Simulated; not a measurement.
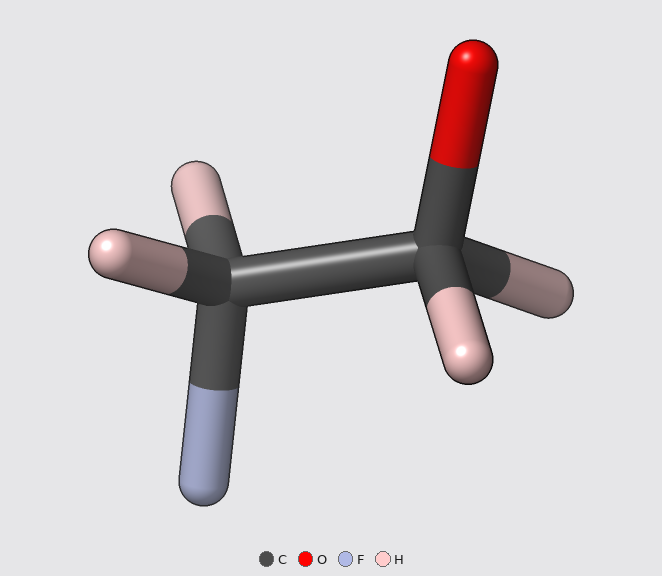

The picture shows a molecular structure as a stick model. Every bond is drawn as one stick, whatever its order.

The species is neutral and a spin doublet. The computed structure is the end point of a PBE0-D4/def2-TZVP optimisation.

Description:

It has 8 atoms: 2 carbon, 4 hydrogen, 1 fluorine and 1 oxygen (C₂H₄FO). The point group is Cs. It is an open-shell species. Coordination: 2 C tetrahedral.

More results for the same structure follow; atom numbers are the same in all pictures, views and colours differ.

**Geometry**

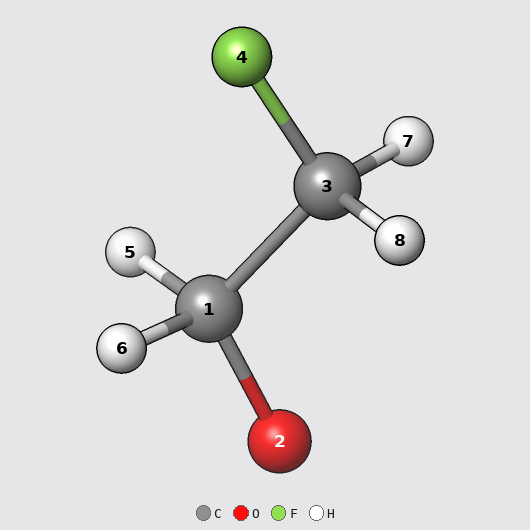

The atoms are numbered.

Estimate the angles O2–C1–C3, O2–C1–H5, C3–C1–H5, H5–C1–H6, C1–C3–F4, C1–C3–H7, F4–C3–H7, H7–C3–H8.

```csv
angle,degrees
O2–C1–C3,114.3
O2–C1–H5,108.6
C3–C1–H5,110.8
H5–C1–H6,103.0
C1–C3–F4,109.1
C1–C3–H7,110.7
F4–C3–H7,108.6
H7–C3–H8,109.2
```

**Electronic properties**

Level of theory: UHF-CCSD(T), frozen core/def2-TZVPP.

Give the ⟨S²⟩ of the determinant at this level.

Answer. 0.760.

What is the T1 diagnostic?

Answer. 0.017.

**Vibrations**

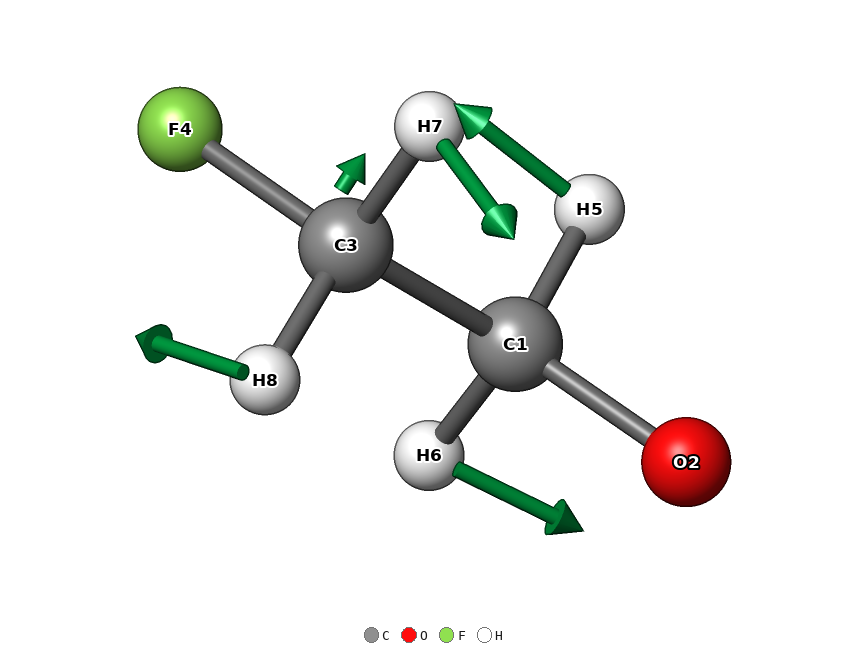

The arrows show one normal mode. Harmonic vibrations computed with UKS PBE0-D4/def2-TZVP at a stationary point of the same level.

Describe the motion.

Answer. Mostly angle bending.

Estimate its harmonic wavenumber.

Answer. 1200 cm⁻¹; it is mode 9 of 18 counted from the lowest.

**Charges**

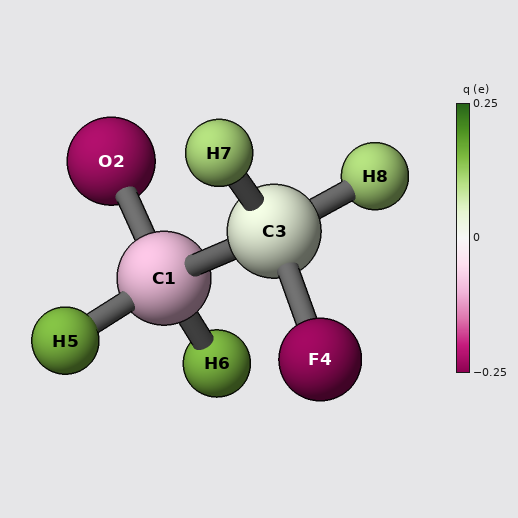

Atoms are coloured by their Mulliken charges. Level of theory: UKS PBE0-D4/def2-TZVP.

List the Mulliken charges.

```csv
atom,value (e)
C1,−0.09
O2,−0.22
C3,0.03
F4,−0.23
H5,0.15
H6,0.15
H7,0.11
H8,0.11
```

Mulliken values depend strongly on the basis set and can even reverse the polarity of a bond.

Wall-clock times with 8 atoms in the input: PBE0-D4/def2-TZVP vibrational analysis, 56 s; PBE0-D4/def2-TZVP, 62 s; CCSD(T)/def2-TZVPP, 91 s. They ran on 4 threads (processor not recorded). The times give a sense of scale, and aren't a controlled comparison. The program was a development build.
